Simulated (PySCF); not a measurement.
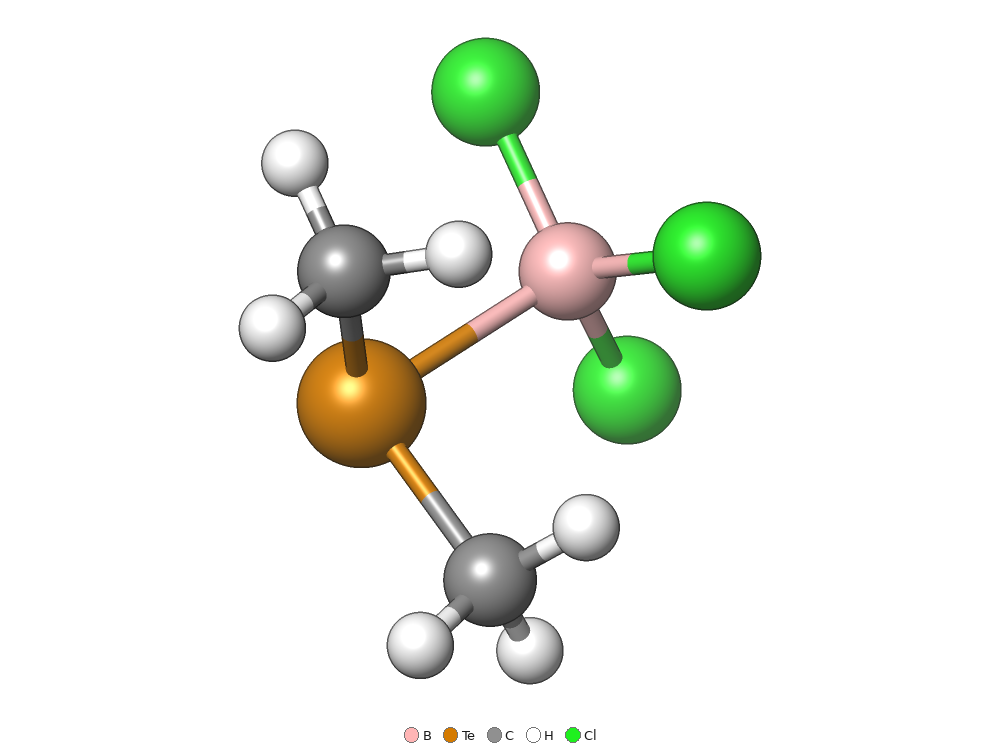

The picture shows a molecular structure as a ball-and-stick model. Every bond is drawn as one stick, whatever its order.

The geometry was computed by an optimisation with PBE0-D3(BJ)/def2-SVP. No frequency run is at hand to confirm it as a minimum.

Description:

It has 13 atoms: 2 carbon, 6 hydrogen, 1 boron, 3 chlorine and 1 tellurium (C2H6BCl3Te). Coordination: 1 B tetrahedral; 1 Te trigonal pyramidal; 2 C tetrahedral.

Timing: the PBE0-D3(BJ)/def2-SVP geometry optimisation behind this (13 atoms in its input) took 2.5 min of wall time on one thread of Arm Neoverse V1, with a peak memory of 0.62 GiB. The host was shared, so the time is rough.
